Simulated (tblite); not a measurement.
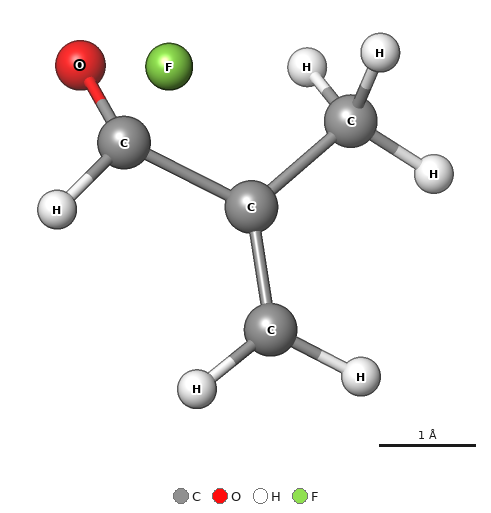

Fig. 1: The structure as given in the input (ball-and-stick view, seen at a tilt). Bond lengths as drawn: C–C 1.32 to 1.52 Å, C–H 1.08 to 1.12 Å and C–O 1.24 Å.

## Frequency calculation, with input and output: C₄H₆FO (charge −1)

The run: frequency calculation of C₄H₆FO, charge −1. Method and program: GFN2-xTB harmonic vibrations, gas phase (tblite 0.8.0).

Input
```
{"job": {"kind": "ir", "xc": "GFN2-xTB", "basis": "xTB"}, "charge": -1, "multiplicity": 1}
C     -0.121960     1.280026    -0.761082
C      0.070543     0.151300    -0.096262
C     -0.986234    -0.512312     0.725043
C      1.386411    -0.598403    -0.143116
O      1.394625    -1.833052    -0.235552
H     -1.067582     1.808612    -0.746167
H      0.663243     1.736550    -1.343432
H     -1.007019    -1.570490     0.466604
H     -1.970427    -0.064684     0.575286
H     -0.704999    -0.439209     1.775174
H      2.159000    -0.002825    -0.695721
F      1.942135    -0.091102     1.405764
```

The first line tells a small driver script what to run in tblite; the rest is the geometry in Å.

Hardware: 1 CPU thread, shared host.

Command:
```bash
OMP_NUM_THREADS=1 python <driver script> task.json out
```

What the program printed
```
mode    cm-1     km/mol
  1      66.0      3.57
  2     125.7      2.61
  3     175.0      3.91
  4     242.2     15.46
  5     309.8     72.01
  6     358.4     46.79
  7     440.2     53.33
  8     556.8     35.44
  9     627.3     35.49
 10     717.1      9.78
 11     832.0     41.95
 12     854.2     30.95
 13     958.1      2.71
 14    1016.9     26.06
 15    1037.4      7.90
 16    1138.5     45.85
 17    1252.8      3.92
 18    1350.9     28.73
 19    1373.9      1.41
 20    1429.6     24.02
 21    1461.0      1.35
 22    1485.8      6.86
 23    1558.7    466.12
 24    1716.0     14.55
 25    2548.6    323.51
 26    2966.7     84.94
 27    3001.1     20.94
 28    3013.3    140.33
 29    3015.9     35.59
 30    3079.7     84.32
ZPE 231.535  H(298)-E 252.938  G(298)-E 150.720 kJ/mol  S 342.84 J/(mol K)
```

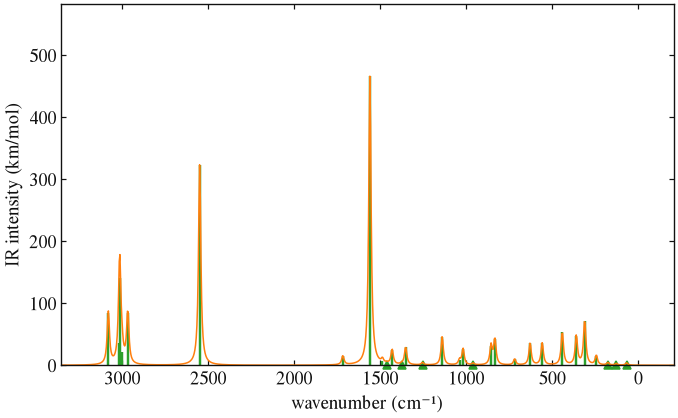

Fig. 2: Harmonic infrared spectrum, unscaled: sticks (degenerate modes added up, dark ones marked on the axis) with a Lorentzian envelope of 16 cm⁻¹ full width, scaled to the tallest stick. 30 modes from 66 to 3080 cm⁻¹, none imaginary. The strongest line is at 1559 cm⁻¹ (466 km/mol).

Results in brief

- outcome: converged
- total energy: −560.4611 eV
- zero-point energy: 55.3380 kcal/mol
- peak memory: 0.41 GiB

Timing: the GFN2-xTB harmonic vibrations run behind this (12 atoms in its input) took 0.26 s of wall time on one thread of Arm Neoverse V1. The machine was shared, so the time is rough.
